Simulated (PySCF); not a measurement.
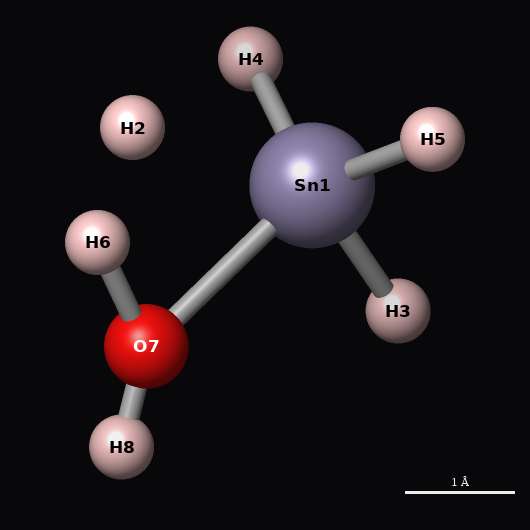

Source: calculation with PySCF.

Numbered structure. Geometry: start.

Which bond is the longest?

Sn1–O7, 2.230 Å.

Timing: the PBE0-D4/def2-SVP run behind this (8 atoms in its input) needed 1.9 min (wall time) on 4 threads of Intel Xeon at 2.5 GHz. The host was shared with other jobs, which can slow a run.
